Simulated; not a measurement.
Single-point calculation of MoHS₂

- system: MoHS₂ (slab, 4 atoms in the cell)
- method: DFT PBE+D3(BJ), scalar-relativistic, plane waves, PAW, PAW set soft_1, spin-polarised

Figures and captions count atoms from 1; the log counts them from 0 in places.

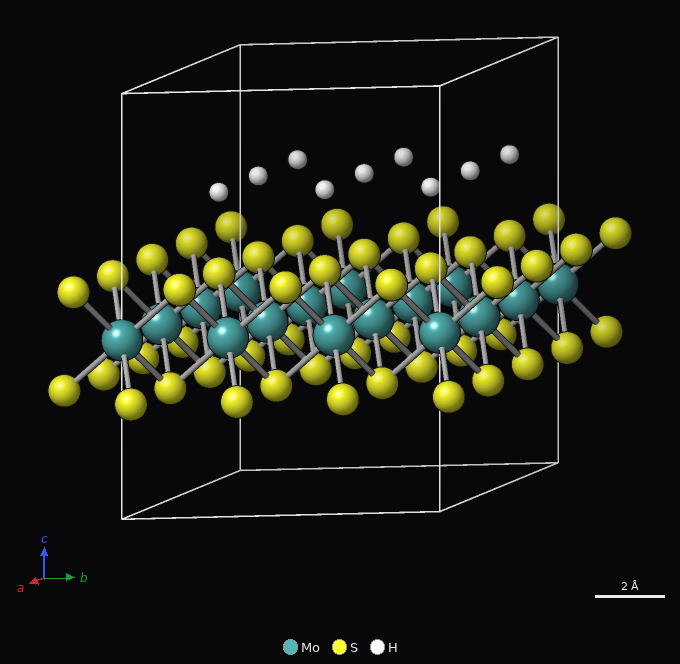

*The structure (ball-and-stick view of the 3 × 3 repeat of the cell, with the vacuum cut short, seen slightly off an axis; bonded neighbours outside the cell are drawn too).*

**The input**
```yaml
crystal:
  lattice:
    - [3.1348192647, 0.0, 0.0]
    - [-1.5674096324, 2.7148331195, 0.0]
    - [0.0, 0.0, 20.2189729337]
  atoms:
    - { symbol: Mo, position: [0.0, 0.0, 0.2774367662] }
    - { symbol: S, position: [0.3333333333, 0.6666666667, 0.3570395468] }
    - { symbol: S, position: [0.6666666667, 0.3333333333, 0.1978339856] }
    - { symbol: H, position: [0.3333333333, 0.6666666667, 0.4762345232], spin: 1.0 }
basis:
  ecutwfc: 420
kpoints:
  mp_grid: { grid: [9, 9, 1] }
hamiltonian:
  xc: pbe
  pseudopotentials: { kind: paw, paw: { folder: soft_1 } }
  dispersion: d3bj
scf:
  occupations: { method: gaussian, width: 0.1 }
output:
  forces: true
  eigenvalues: true
  populations: true
  write_density: true
  write_potential: true
  elf: true
  volumetric_format: npy
magnetization:
  spin_polarized: true
efield:
  axis: 3
  dipole_correction: true
  ramp_width: 0.04
```

Machine: 1 thread of Arm Neoverse V1, 24 GiB of memory available, shared host.

Command:
```bash
dft run input.yaml --threads 1 --pin off --max-ram 3072MiB --backend cpu --events-out ev --progress --plain --runs-dir out
```

**Output**
```
Engine: dft, aarch64-unknown-linux-gnu
Pseudopotentials: kind: paw
Pseudopotential: Mo, paw, valence charge 14, recommended cutoff 420 eV (normal), [file]
Pseudopotential: S, paw, valence charge 6, recommended cutoff 420 eV (normal), [file]
Pseudopotential: H, paw, valence charge 1, recommended cutoff 420 eV (normal), [file]
Functional definition: PBE
  parameter kappa = 0.804
  parameter beta = 0.06672455060314922
  exchange = pbe_x(kappa = kappa, mu = beta*pi^2/3)
  correlation = pbe_c(beta = beta)
Crystal: 4 atoms, lattice volume = 172.074 Å³
Basis set: ecut = 420 eV, 3331 PW (Γ), exchange–correlation on 48×48×288 points (8 copies of the dense FFT grid, shifted against one another)
Bands: 18, of which v1, the nominal top of the filled ones, is band 14 counted from 1 (13 counted from 0)
Symmetry: 6 space group operations
k-points: 12 of 81 (time reversal used)
Non-local potential: Mo, projectors of the file, l = 0: 3, l = 1: 2, l = 2: 2, l = 3: 1
Non-local potential: S, projectors of the file, l = 0: 2, l = 1: 2, l = 2: 1
Non-local potential: H, projectors of the file, l = 0: 2, l = 1: 1
PAW form: soft (Blöchl's): semilocal exchange-correlation on the pseudo side does not see the compensation charge
PAW one-centre angular grid: Mo, 590 points (default); XC on 64 Gauss nodes
PAW one-centre angular grid: S, 110 points (default); XC on 64 Gauss nodes
PAW one-centre angular grid: H, 110 points (default); XC on 64 Gauss nodes
Starting moments: Σ|m| = 1 μB on 1 of 4 sites
Initial wavefunctions: pseudopotential atomic-orbital guess
Functional: x = pbe(κ = 0.804, μ = 0.2195149727645171), c = pbe(β = 0.06672455060314922)
SCF iter   1: F=—  HF=-6778.128820 eV  |F-HF|=—  |Δ(HF+E_count)|=         —  Δρ=2.56e-2 (↑2.56e-2 ↓2.52e-2)  dr2=7.57e0  dr2_m=6.31e-3  M=0.907 μB ∫|m|=0.963 μB  β_m=1.00  ethr=3.10e-3  p=-0.000 e·Å  D=-8.94e-7 V/Å  ΔV_dip=0.00 eV  dr2_dipole=4.53e-3  V_vac-E_F(+/−)=5.51/5.51 eV  ⟨swp⟩=11.1  Hψ=3393  notcnv=0
efield: sawtooth ramp at fractional position 0.8170 (placed from the atoms, in the widest stretch of the axis that holds none; the zero of the levels goes with the place), width 0.0400; the density the first Hamiltonian is built on has a dipole p = -0.000 e·Å; the dipole correction subtracts the counter field D = -8.94e-7 V/Å, which shifts the + side's vacuum level by +0.00 eV against the − side's; the planar-averaged density in the ramp window peaks in size at 3.7e-6 e/Å³
preconditioner: auto → LDOS  [metal: Δε(μ)=0.117 eV  Ē_g=8.615 eV  σ=0.100 eV  W_gap=0.47  n_scr=12 (ndim 8)  ℏωp=12.3 eV  f_vac=0.575  D(μ)=1.48/eV (n_scr^D=8)]
spin=Collinear: LDOS preconditioning applied to the charge; magnetization (m = ρ↑ − ρ↓) channel mixes plain (no charge-response kernel on spin).
SCF iter   2: F=—  HF=-6777.101526 eV  |F-HF|=—  |Δ(HF+E_count)|=    1.03e0  Δρ=1.56e-2 (↑1.56e-2 ↓1.56e-2)  dr2=2.90e0  dr2_m=2.57e-3  M=0.916 μB ∫|m|=0.977 μB  β_m=1.00  ethr=3.10e-3  p=-0.008 e·Å  D=-8.84e-3 V/Å  ΔV_dip=0.18 eV  dr2_dipole=5.90e-3  V_vac-E_F(+/−)=5.49/5.31 eV  ⟨swp⟩=3.2  Hψ=1020  notcnv=0  defer=7  κ⁻¹=1.0e0(r=1)
SCF iter   3: F=—  HF=-6776.631827 eV  |F-HF|=—  |Δ(HF+E_count)|=   4.70e-1  Δρ=5.25e-3 (↑5.25e-3 ↓5.12e-3)  dr2=1.01e-1  dr2_m=6.24e-4  M=0.954 μB ∫|m|=0.997 μB  β_m=1.00  ethr=3.10e-3  p=-0.021 e·Å  D=-2.24e-2 V/Å  ΔV_dip=0.45 eV  dr2_dipole=3.62e-4  V_vac-E_F(+/−)=5.55/5.10 eV  ⟨swp⟩=3.0  Hψ=903  notcnv=0  defer=7  κ⁻¹=1.1e-2(r=2)
SCF iter   4: F=—  HF=-6776.632461 eV  |F-HF|=—  |Δ(HF+E_count)|=   6.33e-4  Δρ=2.94e-3 (↑2.92e-3 ↓2.94e-3)  dr2=6.17e-2  dr2_m=1.47e-4  M=0.959 μB ∫|m|=1.006 μB  β_m=1.00  ethr=3.75e-4  p=-0.017 e·Å  D=-1.81e-2 V/Å  ΔV_dip=0.37 eV  dr2_dipole=3.54e-5  V_vac-E_F(+/−)=5.57/5.20 eV  ⟨swp⟩=2.8  Hψ=1037  notcnv=0  defer=7  κ⁻¹=1.6e-3(r=3)
SCF iter   5: F=—  HF=-6776.630916 eV  |F-HF|=—  |Δ(HF+E_count)|=   1.54e-3  Δρ=1.08e-3 (↑1.08e-3 ↓9.89e-4)  dr2=1.10e-2  dr2_m=1.51e-5  M=0.960 μB ∫|m|=1.010 μB  β_m=1.00  ethr=2.28e-4  p=-0.018 e·Å  D=-1.89e-2 V/Å  ΔV_dip=0.38 eV  dr2_dipole=6.77e-5  V_vac-E_F(+/−)=5.54/5.16 eV  ⟨swp⟩=2.6  Hψ=707  notcnv=0  defer=6  κ⁻¹=1.4e-4(r=4)
SCF iter   6: F=—  HF=-6776.630717 eV  |F-HF|=—  |Δ(HF+E_count)|=   1.99e-4  Δρ=3.04e-4 (↑2.89e-4 ↓3.04e-4)  dr2=8.05e-4  dr2_m=2.47e-6  M=0.962 μB ∫|m|=1.013 μB  β_m=1.00  ethr=4.08e-5  p=-0.017 e·Å  D=-1.81e-2 V/Å  ΔV_dip=0.37 eV  dr2_dipole=8.74e-7  V_vac-E_F(+/−)=5.53/5.17 eV  ⟨swp⟩=2.7  Hψ=659  notcnv=0  defer=6  κ⁻¹=2.3e-5(r=5)
SCF iter   7: F=—  HF=-6776.630742 eV  |F-HF|=—  |Δ(HF+E_count)|=   2.54e-5  Δρ=1.41e-4 (↑1.32e-4 ↓1.41e-4)  dr2=1.58e-4  dr2_m=3.23e-7  M=0.963 μB ∫|m|=1.014 μB  β_m=1.00  ethr=2.98e-6  p=-0.017 e·Å  D=-1.83e-2 V/Å  ΔV_dip=0.37 eV  dr2_dipole=1.30e-7  V_vac-E_F(+/−)=5.53/5.16 eV  ⟨swp⟩=1.5  Hψ=478  notcnv=0  defer=6  κ⁻¹=2.4e-6(r=6)
SCF iter   8: F=—  HF=-6776.630772 eV  |F-HF|=—  |Δ(HF+E_count)|=   2.93e-5  Δρ=5.23e-5 (↑3.88e-5 ↓5.23e-5)  dr2=2.48e-5  dr2_m=1.70e-7  M=0.963 μB ∫|m|=1.014 μB  β_m=1.20  ethr=5.84e-7  p=-0.017 e·Å  D=-1.82e-2 V/Å  ΔV_dip=0.37 eV  dr2_dipole=1.93e-8  V_vac-E_F(+/−)=5.54/5.17 eV  ⟨swp⟩=2.2  Hψ=593  notcnv=0  defer=6
Mixer restart at iter 8: flushing history
spin-set hold released at iteration 8 (site moments contracting): the magnetisation degrees of freedom join the quasi-Newton model from the next iteration; the mixer history was flushed
SCF iter   9: F=—  HF=-6776.630756 eV  |F-HF|=—  |Δ(HF+E_count)|=   1.57e-5  Δρ=2.67e-5 (↑2.19e-5 ↓2.67e-5)  dr2=4.15e-6  dr2_m=2.40e-8  M=0.963 μB ∫|m|=1.015 μB  β_m=0.52  ethr=9.20e-8  p=-0.017 e·Å  D=-1.82e-2 V/Å  ΔV_dip=0.37 eV  dr2_dipole=8.37e-9  V_vac-E_F(+/−)=5.54/5.17 eV  ⟨swp⟩=1.3  Hψ=490  notcnv=0  defer=6
density mixer auto → msr1: a metal under ldos (density of states about μ 0.85 of a free-electron gas's, 12 screened modes)
SCF iter  10: F=—  HF=-6776.630761 eV  |F-HF|=—  |Δ(HF+E_count)|=   5.13e-6  Δρ=8.68e-6 (↑6.21e-6 ↓8.68e-6)  dr2=3.77e-7  dr2_m=1.63e-8  M=0.963 μB ∫|m|=1.015 μB  β_m=0.60  ethr=1.54e-8  p=-0.017 e·Å  D=-1.81e-2 V/Å  ΔV_dip=0.37 eV  dr2_dipole=3.22e-8  V_vac-E_F(+/−)=5.53/5.17 eV  ⟨swp⟩=2.5  Hψ=722  notcnv=0  defer=6
SCF iter  11: F=—  HF=-6776.630762 eV  |F-HF|=—  |Δ(HF+E_count)|=   8.88e-7  Δρ=3.25e-6 (↑2.33e-6 ↓3.25e-6)  dr2=9.36e-9  dr2_m=1.06e-8  M=0.963 μB ∫|m|=1.015 μB  β_m=0.69  ethr=3.70e-10  p=-0.017 e·Å  D=-1.81e-2 V/Å  ΔV_dip=0.37 eV  dr2_dipole=4.47e-10  V_vac-E_F(+/−)=5.53/5.17 eV  ⟨swp⟩=15.0  Hψ=3805  notcnv=0
SCF iter  12: F=—  HF=-6776.630762 eV  |F-HF|=—  |Δ(HF+E_count)|=   1.02e-7  Δρ=1.58e-6 (↑1.29e-6 ↓1.58e-6)  dr2=4.26e-9  dr2_m=3.10e-9  M=0.963 μB ∫|m|=1.015 μB  β_m=0.84  ethr=3.47e-11  p=-0.017 e·Å  D=-1.81e-2 V/Å  ΔV_dip=0.37 eV  dr2_dipole=1.37e-9  V_vac-E_F(+/−)=5.53/5.17 eV  ⟨swp⟩=10.4  Hψ=2950  notcnv=0
SCF iter  13: F=-6776.630762 eV  HF=-6776.630762 eV  |F-HF|=8.72e-10  |Δ(HF+E_count)|=   2.17e-8  Δρ=5.39e-7 (↑5.39e-7 ↓5.22e-7)  dr2=9.02e-10  dr2_m=2.54e-10  M=0.963 μB ∫|m|=1.015 μB  ethr=1.58e-11  p=-0.017 e·Å  D=-1.81e-2 V/Å  ΔV_dip=0.37 eV  dr2_dipole=1.94e-11  V_vac-E_F(+/−)=5.53/5.17 eV  ⟨swp⟩=10.1  Hψ=2893  notcnv=0
SCF 1 converged in 13 iterations: F = -6776.630762 eV  dr2 = 9.02e-10
  greatest PAW one-centre occupation: 0.999 electrons in one spin orbital (limit 2), on the Mo atom at site 0 (counted from 0), in its partial waves of l = 0
```

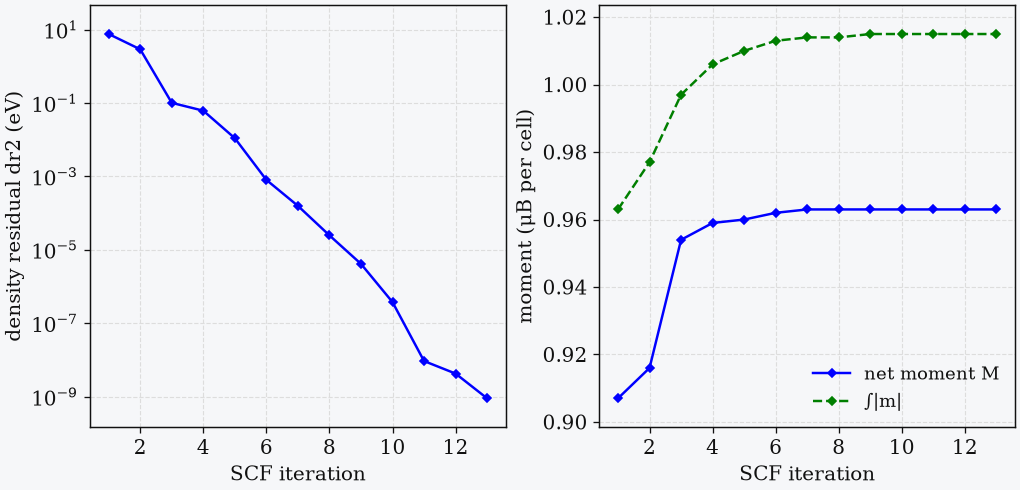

*Convergence of the self-consistent field: density residual dr2 and magnetic moment against the SCF iteration.*

The residual falls at every step. The net moment stays at 1.0 μB per cell.

```
WARN: The output density's exchange-correlation potential varies sharply where the density is thin. Do not read a vacuum level from v_tot or v_xc, or from such a field of the output density. On a cell that repeats whose density bears no net charge and no dipole along the vacuum's axis use v_es (v_loc + v_h of the components); under efield.dipole_correction with no amplitude use v_es + v_field, which holds any external_charges[].barrier, or the levels of the report's work_function block, which leave it out; under a non-zero efield.amplitude the vacuum is tilted and has no level; on a cell that repeats and bears such a dipole with no correction it is tilted too, and efield.dipole_correction with no amplitude gives each side of its ramp a level where efield: is served; in a cell that repeats whose density bears a net charge (total_charge, or a fill off its count) it is curved and has none; of a slab under crystal.periodic whose density bears no net charge use v_es, which has a level on each side, short of where the two are joined; of another it falls or rises all the way out and has none; of a slab beside external_charges read slab_vacuum_level instead, which it has where they leave it neutral. The grid or the basis barely resolves most such structure, and the values can differ between equally converged runs; as a rule a tighter scf.convergence.dr2_threshold does not remove it. Where the density itself ripples (under the LDA too) a higher basis.ecutwfc lessens it. The files hold the spikes' plane waves up to the density's cutoff. Files: v_tot_of_output_density and the like, and their columns of v_z.tsv (output.write_potential); v_xc_of_output_density and the like, and their columns of v_comp_z.tsv (output.write_potential_components). Measured: with its Gaussian average of σ = 0.25 Å subtracted twice, the exchange-correlation potential is over 0.1 eV at 13 of the grid points where the equally averaged density (valence and model cores) is under 1e-3 e/Å³, and 0.134 eV at the most among them, at an averaged density of 9.7e-4 e/Å³. The input density's (outcome.potential() and, of a run that writes arrays, v_tot and v_xc) is over 0.1 eV, so measured, at 13 points of its own thin density, 0.133 eV at the most. See output.write_potential in the manual, Limitations
SCF converged after 13 iterations
Magnetization: 0.9632 μB (13.9816 up, 13.0184 down)
Absolute magnetization: 1.0159 μB (∫|ρ↑−ρ↓|, with the PAW one-centre terms)
Spin contamination: 0.0561 ħ² per cell (⟨S²⟩ above its minimum at these occupations)
Per-site moments (μB) at R_I (Å): [(0.0410218361803331, 0.9990801059627207), (0.04223650619882889, 0.9941250006866517), (-0.004621004023565439, 0.9990801059627208), (0.6900520204442544, 0.9941250006866517)]
Free energy (F): -6776.630762 eV
Harris-Foulkes:  -6776.630762 eV  (|F-HF|=8.72e-10)
Internal energy: -6776.625745 eV  (E = F + TS)
E sigma→0 (E₀):  -6776.628254 eV
Entropy (-TS):   -0.005017 eV (-1.254 meV/atom)
Fermi energy:    -0.102671 eV
Dipole field:    D = -0.018089 V/Å  (p = -0.017202 e·Å, saw-weighted, corrected)
Work function:   Φ+ = 5.5342 eV   Φ− = 5.1685 eV
Levels:          The Fermi level and band energies are counted from a zero that moves with the ramp; work functions are not
--- Per-component energies (eV) ---
  E_band       = -447.678722
  E_kinetic    = 645.408222
  E_local      = -16654.929286  (includes V_loc(G=0)·N_el)
  E_nonlocal   = 217.795259
  E_hartree    = 7959.439468
  E_xc         = -361.756517
  E_vxc        = -395.104762  (∫ρ·V_xc dr)
  E_paw        = -4429.150563  (= ΣΔE_a)
  E_vpaw       = -179.211056  (= ΣTr[D̂ρ^β])
  E_aug_tail   = -0.000670  (compensation charges beyond the density's cutoff)
  E_efield     = 0.000156  (sawtooth field / dipole correction)
  E_vefield    = -0.515514  (∫n·V_field dr)
  E_ewald      = 5847.614310
  E_disp       = -1.046123  (pairwise vdW)
  E_smearing   = -0.005017  (= −TS)
  E_closure    = 0.000000  (closes the sum)
  Σ components = -6776.630762   (vs F -6776.630762, Δ=0.00e0)
--- Forces (eV/Å), atoms counted from 1 ---
  atom   1  Mo     0.00000000     0.00000000     0.14766281
  atom   2  S     -0.00000000     0.00000000     0.00279042
  atom   3  S      0.00000000     0.00000000    -0.00607637
  atom   4  H     -0.00000000    -0.00000000    -0.14440116
  max |Σ_I F_I| component: 2.43e-5 eV/Å
--- Band table (eV; the first three rows and the last of 24) ---
  k-point 0 ↑: bands = ["-61.8195", "-35.9014", "-35.7525", "-35.7525", "-15.0515", "-13.9405", "-6.6787", "-4.1433", "-3.7613", "-3.7613", "-2.3371", "-0.9106", "-0.9106", "-0.7757", "-0.1215", "-0.1215", "3.1511", "3.1511"]
  k-point 1 ↑: bands = ["-61.8142", "-35.8914", "-35.8034", "-35.7641", "-14.8522", "-13.8662", "-6.4289", "-4.6629", "-3.6548", "-3.5777", "-2.1975", "-1.8065", "-1.4606", "-0.8487", "0.1817", "0.3781", "2.6184", "3.0675"]
  k-point 2 ↑: bands = ["-61.8008", "-35.9307", "-35.8658", "-35.7934", "-14.3095", "-13.6594", "-5.8629", "-5.2399", "-3.9510", "-3.5591", "-3.2010", "-1.8870", "-1.8863", "-1.1653", "0.4848", "0.7688", "2.4627", "3.0642"]
  k-point 11 ↓: bands = ["-61.7349", "-36.0027", "-36.0026", "-35.7834", "-12.8107", "-12.7572", "-5.7482", "-5.7266", "-5.5627", "-4.1358", "-3.9376", "-3.8996", "0.3168", "0.4008", "0.9910", "2.7384", "3.2225", "4.2020"]
--- Löwdin populations: 4 sites ---
  site symbol       q [e]    m [muB]
     0     Mo     13.6967     0.0583
     1      S      6.0288     0.0328
     2      S      6.0554    -0.0066
     3      H      1.0196     0.8714
  spilling = 0.007387 (of n_electrons = 27.000000)
```

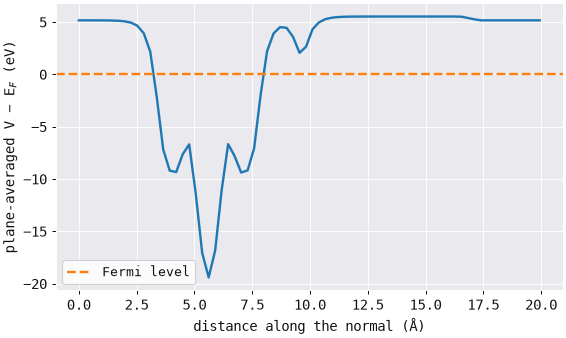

*Plane average of the electrostatic potential energy of an electron across the cell, from the Fermi level.*

The vacuum level lies 5.53 eV above the Fermi level on the upper side and 5.17 eV on the lower.

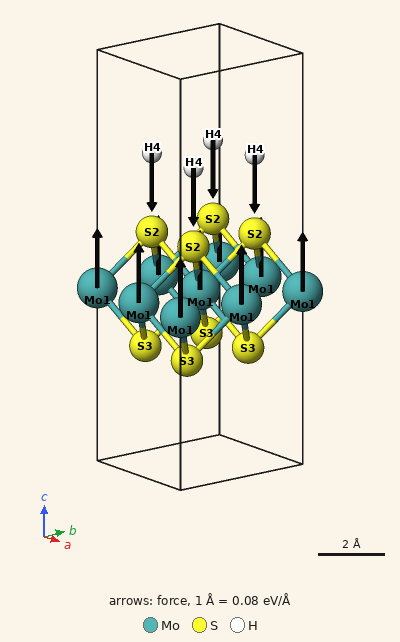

*Forces on the atoms as black arrows (ball-and-stick view of the 2 × 2 repeat of the cell, with the vacuum cut short, seen slightly off an axis; atoms are numbered from 1 in the order of the input); the smallest are left out.*

The largest act on Mo1 (0.15 eV/Å); H4 (0.14 eV/Å). The geometry is not a stationary point of this energy.

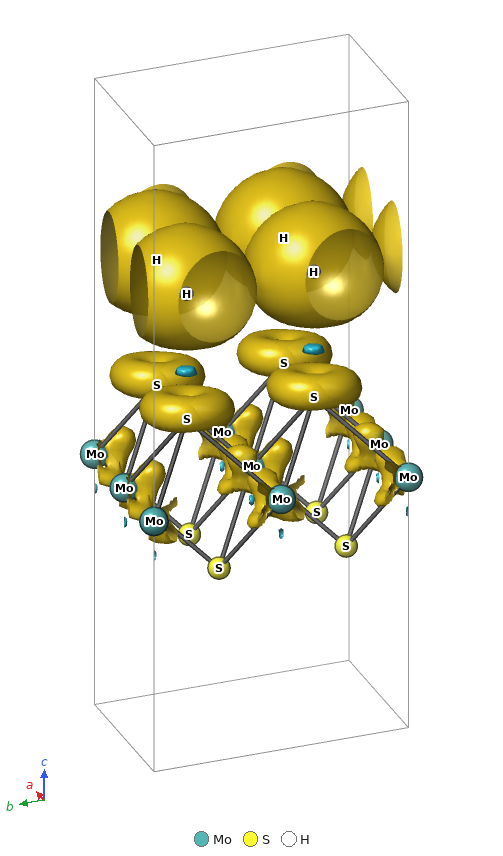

*Isosurfaces of the spin density (up minus down) at +0.015 (yellow) and −0.015 e/Å³ (cyan), seen at an oblique angle. Sticks mark near contacts.*

The spin density sits on H: +0.7 μB in one cell of 4 atoms: a single local moment. The cell of the calculation (4 atoms) carries 1.0 μB net. In a PAW calculation such maps are meaningful between the atoms, not at the nuclei.

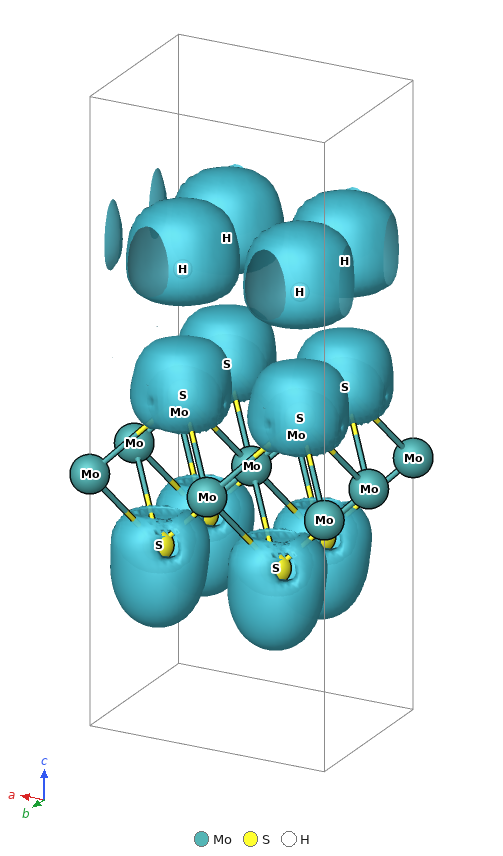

*Isosurface of the electron localisation function at 0.8 (cyan), seen at an oblique angle. Core shells and regions of very low density are left out. Sticks mark near contacts.*

Counts are for one cell; the picture repeats the cell along the surface. Along the contacts the grid gives the following. Mo–S (2.42 Å): the ELF is about 0.35 at the midpoint.

**Summary**

```tsv
quantity	value
outcome	converged
electrons treated	27
free energy	−6776.6308 eV
work function, top face	5.53 eV
work function, bottom face	5.17 eV
Fermi energy	−0.103 eV
gap on the k-point mesh	none (metallic)
net moment of the cell	0.96 μB
integrated absolute moment	1.02 μB
work function (upper face)	5.53 eV
largest force (length of the vector)	0.148 eV/Å
wall time	15 s
peak memory	0.39 GiB
```

**Notes**

The program warns: the exchange-correlation potential is rough where the density is thin.
